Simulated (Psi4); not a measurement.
**BNH4 (SMILES BN) at BLYP/def2-TZVPP**

What is the energy change on altering one bond length of BNH4 at BLYP/def2-TZVPP? 

Program for the calculation: Psi4 1.11.

2 further runs of the same task are left out: 1 that didn't finish, 1 set aside as unsound or not needed.

### 1 The molecule

BNH4 has 6 atoms, charge 0, and is taken as a singlet. As SMILES, `BN`. Geometry: relaxed at PBE0-D4/def2-TZVP.

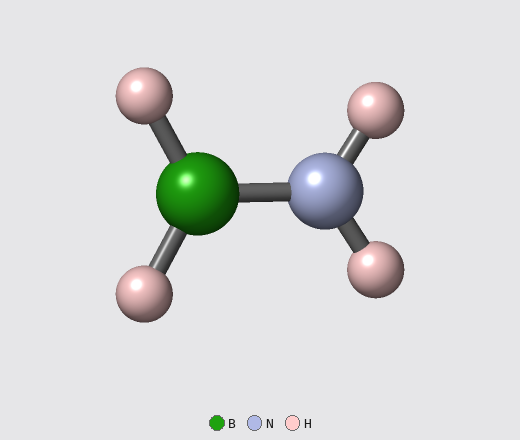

Viewed from a chosen angle; boron green, nitrogen light blue, hydrogen pink.

### 2 Energy and gradient at BLYP/def2-TZVPP

Input file input.inp:

```
memory 1.6 GB

molecule m {
  0 1
  B     -0.128200    -0.679600    -0.025600
  N      0.146100     0.677400     0.010800
  H      0.225800    -1.368000     0.887500
  H     -0.712000    -1.128700    -0.969200
  H     -0.121600     1.313700    -0.720800
  H      0.632000     1.121400     0.771300
  units angstrom
  symmetry c1
}

set basis def2-TZVPP
set puream true
set e_convergence 1e-09
set d_convergence 1e-08
set scf_type pk
set dft_radial_points 99
set dft_spherical_points 590

e_tot, wfn = gradient('blyp', return_wfn=True)
oeprop(wfn, 'MAYER_INDICES', 'QUADRUPOLE', 'MULLIKEN_CHARGES', title='BLYP')
```

Launch:

```console
$ psi4 -n 1 input.inp input.out
```

input.out:

```text
Psi4 1.11 release

gradient() will perform analytic gradient computation.

   => Loading Basis Set <=

    Name: DEF2-TZVPP
    Role: ORBITAL
    Keyword: BASIS

         ---------------------------------------------------------
                                   SCF
                              RKS Reference
                        1 Threads,   1525 MiB Core
         ---------------------------------------------------------

  ==> Geometry <==

    Molecular point group: c1
    Full point group: C1

    Geometry (in Angstrom), charge = 0, multiplicity = 1:

       Center              X                  Y                   Z               Mass
    ------------   -----------------  -----------------  -----------------  -----------------
         B           -0.150884644032    -0.746453663855    -0.020020501748    11.009305360000
         N            0.123415355968     0.610546336145     0.016379498252    14.003074004430
         H            0.203115355968    -1.434853663855     0.893079498252     1.007825032230
         H           -0.734684644032    -1.195553663855    -0.963620501748     1.007825032230
         H           -0.144284644032     1.246846336145    -0.715220501748     1.007825032230
         H            0.609315355968     1.054546336145     0.776879498252     1.007825032230

  Running in c1 symmetry.

  Rotational constants: A =      4.63645  B =      0.92433  C =      0.77069 [cm^-1]
  Rotational constants: A = 138997.27363  B =  27710.84607  C =  23104.64580 [MHz]
  Nuclear repulsion =   32.316093047941223

  Charge       = 0
  Multiplicity = 1
  Electrons    = 16
  Nalpha       = 8
  Nbeta        = 8

  ==> Algorithm <==

  SCF Algorithm Type is PK.
  DIIS enabled.
  MOM disabled.
  Fractional occupation disabled.
  Guess Type is SAD.
  Energy threshold   = 1.00e-09
  Density threshold  = 1.00e-08
  Integral threshold = 1.00e-12

  ==> Primary Basis <==

  Basis Set: DEF2-TZVPP
    Blend: DEF2-TZVPP
    Number of shells: 46
    Number of basis functions: 118
    Number of Cartesian functions: 132
    Spherical Harmonics?: true
    Max angular momentum: 3

  ==> DFT Potential <==

   => LibXC <=

    Version 7.1.2

   => Composite Functional: BLYP <=

    BLYP GGA Exchange-Correlation Functional

    Deriv               =              1
    GGA                 =           TRUE
    Meta                =          FALSE

    Exchange Hybrid     =          FALSE
    MP2 Hybrid          =          FALSE

   => Exchange Functionals <=

    1.0000     XC_GGA_X_B88

   => Correlation Functionals <=

    1.0000     XC_GGA_C_LYP

   => LibXC Density Thresholds  <==

    XC_GGA_C_LYP:  1.00E-14
    XC_GGA_X_B88:  1.00E-15

   => Molecular Quadrature <=

    Radial Scheme          =       TREUTLER
    Pruning Scheme         =           NONE
    Nuclear Scheme         =       TREUTLER

    Blocking Scheme        =         OCTREE
    BS radius alpha        =              1
    Pruning alpha          =              1
    Radial Points          =             99
    Spherical Points       =            590
    Total Points           =         336516
    Total Blocks           =           2448
    Max Points             =            256
    Max Functions          =            118
    Weights Tolerance      =       1.00E-15

  ==> Integral Setup <==

  Using in-core PK algorithm.
   Calculation information:
      Number of atoms:                   6
      Number of AO shells:              46
      Number of primitives:             72
      Number of atomic orbitals:       132
      Number of basis functions:       118

      Integral cutoff                 1.00e-12
      Number of threads:                 1

  Performing in-core PK
  Using 49301462 doubles for integral storage.
  We computed 581146 shell quartets total.
  Whereas there are 584821 unique shell quartets.

  ==> DiskJK: Disk-Based J/K Matrices <==

    J tasked:                  Yes
    K tasked:                   No
    wK tasked:                  No
    Memory [MiB]:             1029
    Schwarz Cutoff:          1E-12

  Cached 10.0% of DFT collocation blocks in 0.099 [GiB].

  Minimum eigenvalue in the overlap matrix is 5.5524850385E-04.
  Reciprocal condition number of the overlap matrix is 7.6475240374E-05.
    Using symmetric orthogonalization.

  ==> Pre-Iterations <==

  SCF Guess: Superposition of Atomic Densities via on-the-fly atomic UHF (no occupation information).

   -------------------------
    Irrep   Nso     Nmo
   -------------------------
     A        118     118
   -------------------------
    Total     118     118
   -------------------------

  ==> Iterations <==

                        Total Energy        Delta E     RMS |[F,P]|

   @RKS iter SAD:   -81.45063307738970   -8.14506e+01   0.00000e+00
   @RKS iter   1:   -81.60904850436813   -1.58415e-01   8.32049e-03 ADIIS/DIIS
   @RKS iter   2:   -80.44662767208663    1.16242e+00   1.38461e-02 ADIIS/DIIS
   @RKS iter   3:   -82.00539253562216   -1.55876e+00   1.86071e-03 ADIIS/DIIS
   @RKS iter   4:   -82.02027675063613   -1.48842e-02   1.35321e-03 ADIIS/DIIS
   @RKS iter   5:   -82.03526664367197   -1.49899e-02   1.14232e-04 ADIIS/DIIS
   @RKS iter   6:   -82.03537200191188   -1.05358e-04   1.54428e-05 DIIS
   @RKS iter   7:   -82.03537474054347   -2.73863e-06   1.59862e-06 DIIS
   @RKS iter   8:   -82.03537476264344   -2.21000e-08   2.82177e-07 DIIS
   @RKS iter   9:   -82.03537476312087   -4.77428e-10   3.96478e-08 DIIS
   @RKS iter  10:   -82.03537476313146   -1.05871e-11   5.23542e-09 DIIS
  Energy and wave function converged.

  ==> Post-Iterations <==

   Electrons on quadrature grid:
      Ntotal   =   16.0000000805 ; deviation = 8.050e-08

    Orbital Energies [Eh]
    ---------------------

    Doubly Occupied:

       1A    -14.009423     2A     -6.507567     3A     -0.789862
       4A     -0.467901     5A     -0.463209     6A     -0.342714
       7A     -0.274200     8A     -0.264382

    Virtual:

       9A     -0.023344    10A      0.004185    11A      0.049423
      12A      0.076415    13A      0.113407    14A      0.126405
      15A      0.131150    16A      0.139060    17A      0.170599
      18A      0.260169    19A      0.329480    20A      0.341956
      21A      0.348793    22A      0.388684    23A      0.415078
      24A      0.426940    25A      0.442133    26A      0.449883
      27A      0.496811    28A      0.557218    29A      0.607186
      30A      0.625176    31A      0.651913    32A      0.701952
      33A      0.743907    34A      0.786613    35A      0.854210
      36A      0.911701    37A      0.925590    38A      0.967117
      39A      0.971105    40A      0.983694    41A      1.029119
      42A      1.163781    43A      1.175483    44A      1.211638
      45A      1.298341    46A      1.315810    47A      1.359277
      48A      1.374748    49A      1.399199    50A      1.485730
      51A      1.575396    52A      1.733567    53A      1.769492
      54A      1.833689    55A      1.881695    56A      1.924421
      57A      1.943299    58A      1.948484    59A      2.003564
      60A      2.081114    61A      2.121701    62A      2.160799
      63A      2.247482    64A      2.300645    65A      2.397514
      66A      2.439462    67A      2.590021    68A      2.613770
      69A      2.864067    70A      2.934329    71A      2.986532
      72A      3.051704    73A      3.104805    74A      3.139429
      75A      3.232837    76A      3.276469    77A      3.378139
      78A      3.433585    79A      3.510496    80A      3.546134
      81A      3.582939    82A      3.632567    83A      3.657129
      84A      3.779773    85A      3.825736    86A      3.846987
      87A      3.858255    88A      3.941277    89A      3.999389
      90A      4.024178    91A      4.042483    92A      4.061769
      93A      4.110738    94A      4.137412    95A      4.310670
      96A      4.358019    97A      4.380934    98A      4.433202
      99A      4.518599   100A      4.569656   101A      4.585972
     102A      4.605737   103A      4.656039   104A      4.763703
     105A      4.875683   106A      4.897192   107A      4.967025
     108A      5.242573   109A      5.441340   110A      5.500637
     111A      5.568547   112A      5.629534   113A      5.716169
     114A      6.135841   115A      6.419126   116A      6.483880
     117A     15.624808   118A     32.219123

    Final Occupation by Irrep:
              A
    DOCC [     8 ]
    NA   [     8 ]
    NB   [     8 ]

  @RKS Final Energy:   -82.03537476313146

   => Energetics <=

    Nuclear Repulsion Energy =             32.3160930479412229
    One-Electron Energy =                -173.5026080260388994
    Two-Electron Energy =                  71.5990517665060224
    DFT Exchange-Correlation Energy =     -12.4479115515398053
    Empirical Dispersion Energy =           0.0000000000000000
    VV10 Nonlocal Energy =                  0.0000000000000000
    Total Energy =                        -82.0353747631314576

Computation Completed

Properties will be evaluated at   0.000000,   0.000000,   0.000000 [a0]

Properties computed using the SCF density matrix

 Multipole Moments:

 ------------------------------------------------------------------------------------
     Multipole            Electronic (a.u.)      Nuclear  (a.u.)        Total (a.u.)
 ------------------------------------------------------------------------------------

 L = 1.  Multiply by 2.5417464519 to convert [e a0] to [Debye]
 Dipole X            :          0.0778032            0.0811556            0.1589588
 Dipole Y            :          0.3852696            0.4016450            0.7869146
 Dipole Z            :          0.0103632            0.0107185            0.0210817
 Magnitude           :                                                    0.8030859

 ------------------------------------------------------------------------------------

	total time  =         23 seconds =       0.38 minutes

         ------------------------------------------------------------
                                   SCF GRAD
         ------------------------------------------------------------

  ==> Geometry <==

    Molecular point group: c1
    Full point group: C1

    Geometry (in Angstrom), charge = 0, multiplicity = 1:

       Center              X                  Y                   Z               Mass
    ------------   -----------------  -----------------  -----------------  -----------------
         B           -0.150884644032    -0.746453663855    -0.020020501748    11.009305360000
         N            0.123415355968     0.610546336145     0.016379498252    14.003074004430
         H            0.203115355968    -1.434853663855     0.893079498252     1.007825032230
         H           -0.734684644032    -1.195553663855    -0.963620501748     1.007825032230
         H           -0.144284644032     1.246846336145    -0.715220501748     1.007825032230
         H            0.609315355968     1.054546336145     0.776879498252     1.007825032230

  Nuclear repulsion =   32.316093047941223

  ==> Basis Set <==

  Basis Set: DEF2-TZVPP
    Blend: DEF2-TZVPP
    Number of shells: 46
    Number of basis functions: 118
    Number of Cartesian functions: 132
    Spherical Harmonics?: true
    Max angular momentum: 3

  ==> DirectJKGrad: Integral-Direct SCF Gradients <==

    Gradient:                    1
    J tasked:                  Yes
    K tasked:                   No
    wK tasked:                  No
    Integrals threads:           1
    Schwarz Cutoff:          1E-12

  ==> DFT Potential <==

   => LibXC <=

    Version 7.1.2

   => Composite Functional: BLYP <=

    BLYP GGA Exchange-Correlation Functional

    Deriv               =              1
    GGA                 =           TRUE
    Meta                =          FALSE

    Exchange Hybrid     =          FALSE
    MP2 Hybrid          =          FALSE

   => Exchange Functionals <=

    1.0000     XC_GGA_X_B88

   => Correlation Functionals <=

    1.0000     XC_GGA_C_LYP

   => LibXC Density Thresholds  <==

    XC_GGA_C_LYP:  1.00E-14
    XC_GGA_X_B88:  1.00E-15

   => Molecular Quadrature <=

    Radial Scheme          =       TREUTLER
    Pruning Scheme         =           NONE
    Nuclear Scheme         =       TREUTLER

    Blocking Scheme        =         OCTREE
    BS radius alpha        =              1
    Pruning alpha          =              1
    Radial Points          =             99
    Spherical Points       =            590
    Total Points           =         336516
    Total Blocks           =           2448
    Max Points             =            256
    Max Functions          =            118
    Weights Tolerance      =       1.00E-15

  -Total Gradient:
     Atom            X                  Y                   Z
    ------   -----------------  -----------------  -----------------
       1        0.001807140771     0.009019074097     0.000229165217
       2       -0.000063535043    -0.000508398488     0.000051612139
       3        0.000061149541     0.000085975602     0.000078391191
       4       -0.000012479554     0.000106416231    -0.000065738524
       5        0.001579681616    -0.004963283676     0.004746824589
       6       -0.003371925727    -0.003739626566    -0.005040250670

	total time  =         12 seconds =       0.20 minutes

Properties will be evaluated at   0.000000,   0.000000,   0.000000 [a0]

Properties computed using the BLYP density matrix

 Multipole Moments:

 ------------------------------------------------------------------------------------
     Multipole            Electronic (a.u.)      Nuclear  (a.u.)        Total (a.u.)
 ------------------------------------------------------------------------------------

 L = 1.  Multiply by 2.5417464519 to convert [e a0] to [Debye]
 Dipole X            :          0.0778032            0.0811556            0.1589588
 Dipole Y            :          0.3852696            0.4016450            0.7869146
 Dipole Z            :          0.0103632            0.0107185            0.0210817
 Magnitude           :                                                    0.8030859

 L = 2.  Multiply by 1.3450342976 to convert [e a0^2] to [Debye ang]
 Quadrupole XX       :        -15.1898949            4.2622479          -10.9276471
 Quadrupole XY       :         -7.4790107            7.6426577            0.1636470
 Quadrupole XZ       :         -4.8838228            5.3393475            0.4555247
 Quadrupole YY       :        -51.3345624           41.2464434          -10.0881190
 Quadrupole YZ       :          0.1189326           -0.2041507           -0.0852181
 Quadrupole ZZ       :        -20.4686208           10.1601069          -10.3085139
 Traceless XX        :         13.8077978          -14.2940182           -0.4862204
 Traceless YY        :        -22.3368697           22.6901774            0.3533077
 Traceless ZZ        :          8.5290719           -8.3961592            0.1329127

 ------------------------------------------------------------------------------------
  Mulliken Charges: (a.u.)
   Center  Symbol    Alpha    Beta     Spin     Total
       1     B     2.56375  2.56375  0.00000 -0.12750
       2     N     3.60440  3.60440  0.00000 -0.20880
       3     H     0.49247  0.49247  0.00000  0.01506
       4     H     0.49246  0.49246  0.00000  0.01509
       5     H     0.42346  0.42346  0.00000  0.15309
       6     H     0.42347  0.42347  0.00000  0.15306

   Total alpha =  8.00000, Total beta =  8.00000, Total charge = -0.00000

  Mayer Bond Indices:

  Irrep: 1 Size: 6 x 6

                 1                   2                   3                   4                   5

    1     0.00000000000000     1.46191809663824     0.98858643085078     0.98858186566296     0.01859161170197
    2     1.46191809663824     0.00000000000000    -0.00303314325557    -0.00302556038748     0.97133170787979
    3     0.98858643085078    -0.00303314325557     0.00000000000000    -0.00094942696178     0.01307581333881
    4     0.98858186566296    -0.00302556038748    -0.00094942696178     0.00000000000000    -0.00441886102356
    5     0.01859161170197     0.97133170787979     0.01307581333881    -0.00441886102356     0.00000000000000
    6     0.01859120773725     0.97135942922018    -0.00441884505512     0.01307122057401     0.00713894848326

                 6

    1     0.01859120773725
    2     0.97135942922018
    3    -0.00441884505512
    4     0.01307122057401
    5     0.00713894848326
    6     0.00000000000000

  Atomic Valences:

 #  #
 Irrep: 1
      1:    3.476269212591200
      2:    3.398550530095156
      3:    0.993260828917107
      4:    0.993259237864144
      5:    1.005719220380272
      6:    1.005741960959579

    Psi4 run time: 0:00:34.60
```

Run time: 36 s. Hardware: 1 thread of Intel Xeon Platinum 8259CL at 2.50GHz (Skylake/Cascade Lake), shared host; peak memory 0.7 GiB.

[end of part 1 of 2]
